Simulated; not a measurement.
## Electronic structure of C in real space

Input

```
crystal:
  lattice:
    - [9.844, 0.0, 0.0]
    - [4.922, 8.5251540749, 0.0]
    - [0.0, 0.0, 16.0]
  atoms:
    - { symbol: C, position: [0.0, 0.0, 0.5] }
    - { symbol: C, position: [0.0, 0.25, 0.5] }
    - { symbol: C, position: [0.0, 0.5, 0.5] }
    - { symbol: C, position: [0.0, 0.75, 0.5] }
    - { symbol: C, position: [0.25, 0.0, 0.5] }
    - { symbol: C, position: [0.25, 0.25, 0.5] }
    - { symbol: C, position: [0.25, 0.5, 0.5] }
    - { symbol: C, position: [0.25, 0.75, 0.5] }
    - { symbol: C, position: [0.5, 0.0, 0.5] }
    - { symbol: C, position: [0.5, 0.25, 0.5] }
    - { symbol: C, position: [0.5, 0.5, 0.5] }
    - { symbol: C, position: [0.5, 0.75, 0.5] }
    - { symbol: C, position: [0.75, 0.0, 0.5] }
    - { symbol: C, position: [0.75, 0.25, 0.5] }
    - { symbol: C, position: [0.75, 0.5, 0.5] }
    - { symbol: C, position: [0.75, 0.75, 0.5] }
    - { symbol: C, position: [0.0833333333, 0.0833333333, 0.5] }
    - { symbol: C, position: [0.0833333333, 0.3333333333, 0.5] }
    - { symbol: C, position: [0.0833333333, 0.5833333333, 0.5] }
    - { symbol: C, position: [0.0833333333, 0.8333333333, 0.5] }
    - { symbol: C, position: [0.3333333333, 0.0833333333, 0.5] }
    - { symbol: C, position: [0.3333333333, 0.3333333333, 0.5] }
    - { symbol: C, position: [0.3333333333, 0.5833333333, 0.5] }
    - { symbol: C, position: [0.3333333333, 0.8333333333, 0.5] }
    - { symbol: C, position: [0.5833333333, 0.0833333333, 0.5] }
    - { symbol: C, position: [0.5833333333, 0.3333333333, 0.5] }
    - { symbol: C, position: [0.5833333333, 0.5833333333, 0.5] }
    - { symbol: C, position: [0.5833333333, 0.8333333333, 0.5] }
    - { symbol: C, position: [0.8333333333, 0.0833333333, 0.5] }
    - { symbol: C, position: [0.8333333333, 0.3333333333, 0.5] }
    - { symbol: C, position: [0.8333333333, 0.5833333333, 0.5] }
    - { symbol: C, position: [0.8333333333, 0.8333333333, 0.5] }
scf:
  occupations: { method: gaussian, width: 0.05 }
output:
  forces: true
  stress: false
  core_levels: { shells: { C: "1s" }, counted_from: fermi_level }
  write_density: true
  write_potential: true
  elf: true
  volumetric_format: npy
hamiltonian:
  xc: lda
kpoints:
  mp_grid: { grid: [9, 9, 1] }
efield:
  axis: 3
  dipole_correction: true
```

Run with:

```sh
dft run input.yaml --threads 8 --pin off --max-ram 20480MiB --backend cpu --events-out ev --progress --plain --runs-dir out
```

These are results of an electronic-structure code, DFT LDA, scalar-relativistic, plane waves, PAW, not measurements.

The density is the valence pseudo-density of a PAW calculation; it isn't the true density close to the nuclei.

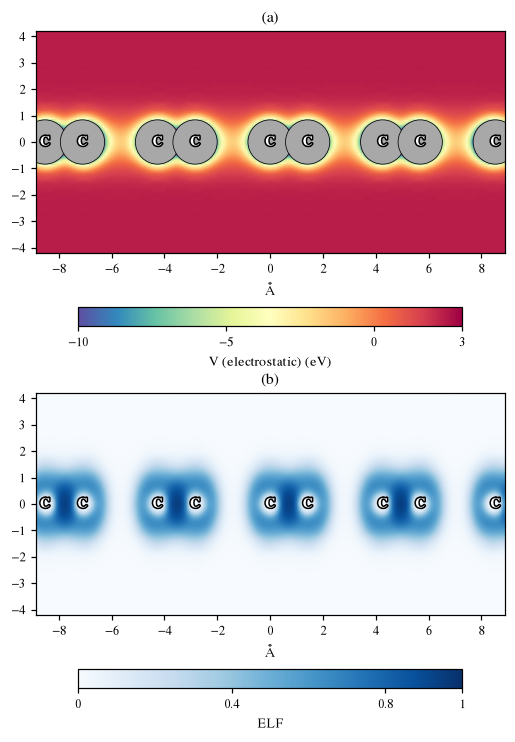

Figure 1. (a) electrostatic potential energy of an electron; (b) ELF on the (11̄0) plane of the calculation cell, a cut from vacuum to vacuum. Grey discs cover the atomic cores in the potential map.

Q: What does the map show?

A: Atoms in the plane: C.
C–C (1.42 Å): the ELF peaks at about 0.95 between the atoms.
Outside the cores the potential energy rises away from the atoms and is highest in the vacuum; its zero is arbitrary.

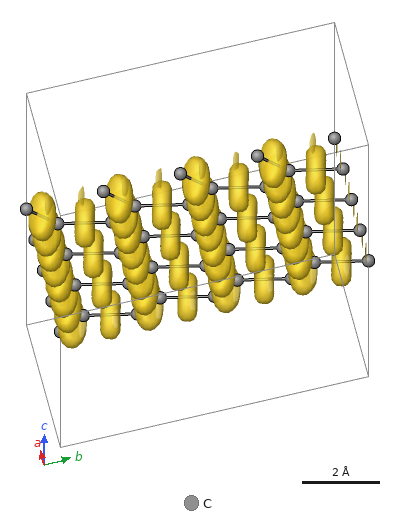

Figure 2. Isosurface of the ELF at 0.8 (yellow), seen at an oblique angle. Core shells and regions of very low density are left out. Sticks mark near contacts.

Q: Identify the bonds, lone pairs and shells in this picture.

A: The ELF exceeds this value in 48 regions between bonded C–C atoms, counted in one cell of 32 atoms. Counts are for one cell; the picture repeats the cell along the surface.

Q: Metal or insulator at this level of theory?

A: It is gapless in this calculation (a metal or semimetal).

Run time: the LDA single point behind this (32 atoms in its input) needed 34 s (wall time) on 8 threads of AMD EPYC 9R14 (Zen 4), with a peak memory of 4.8 GiB. The host was shared, and the program was a development build.
